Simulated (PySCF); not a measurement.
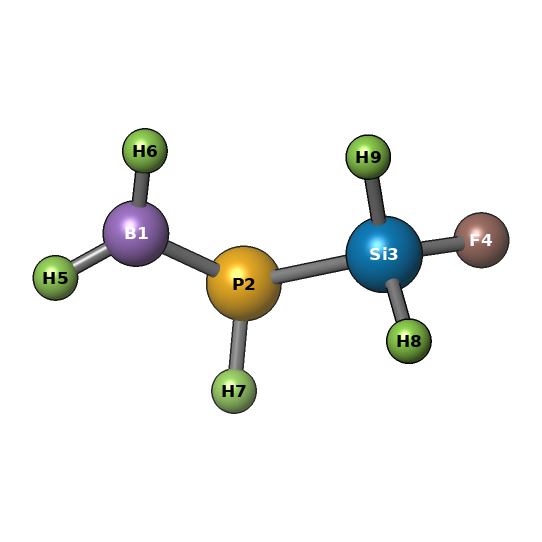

Computed geometry: PBE0-D3(BJ)/def2-SVP optimisation. No frequency run is at hand to confirm it as a minimum. Method: B3LYP/pcJ-1 indirect spin-spin coupling, non-relativistic, gas phase (PySCF 2.14.0). Isotopes: 11B, 19F, 1H, 31P, 29Si.

Give the spin–spin coupling constants of these pairs, with the number of bonds between them: B1/H5, P2/H7, B1/H7, B1/Si3, Si3/H5, F4/H7, H6/H7.

```csv
pair,bonds apart,J (Hz)
"B1, H5",1,153.1
"P2, H7",1,290.7
"B1, H7",2,−0.7
"B1, Si3",2,−4.8
"Si3, H5",3,−13.8
"F4, H7",3,3.5
"H6, H7",3,14.9
```

Density functionals are unreliable for couplings to fluorine, so those rows may be far off.

Cost: the B3LYP/pcJ-1 indirect spin-spin coupling run behind this (9 atoms in its input) took 45 s of wall time on one thread of Arm Neoverse N1, with a peak memory of 0.79 GiB. The host was shared, so the time is rough.
